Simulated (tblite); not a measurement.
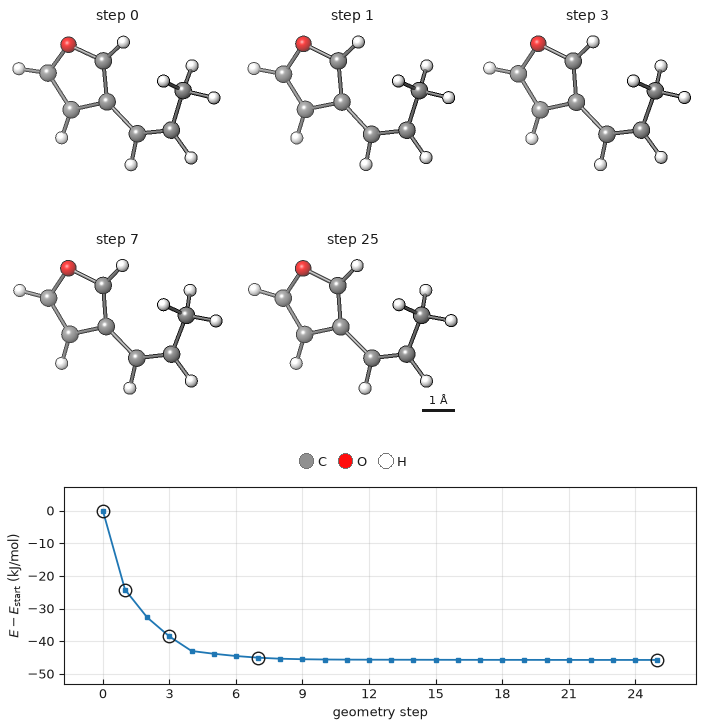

Frames of a relaxation of C7H8O, marked on the history of the run. Style: ball-and-stick. Shown at a tilt.

Method: tblite 0.8.0, GFN2-xTB geometry optimisation, gas phase. 

Q: What happens along the run?

A: The energy falls by 45.8 kJ/mol in 25 geometry steps. The largest move after the best rigid fit is that of a C atom, 0.12 Å. By element the largest moves are C 0.12 Å, H 0.11 Å, O 0.02 Å. Among the contacts that change: C–C 1.399 → 1.355 Å, C–H 1.128 → 1.087 Å, C–C 1.292 → 1.333 Å, C–O 1.315 → 1.344 Å. Bond angles that change, for instance: O–C–H 126.9° → 117.2°, H–C–H 116.6° → 107.8°, C–C–H 103.6° → 110.8°. The run took 0.2 s on 1 thread of Arm Neoverse N1 (shared host). From step 0 to 1: a C atom moves most (0.05 Å), energy −24.2 kJ/mol. From step 1 to 3: a C atom moves most (0.03 Å), energy −14.3 kJ/mol. From step 3 to 7: an H atom moves most (0.06 Å), energy −6.51 kJ/mol. From step 7 to 25: an H atom moves most (0.03 Å), energy −0.69 kJ/mol.
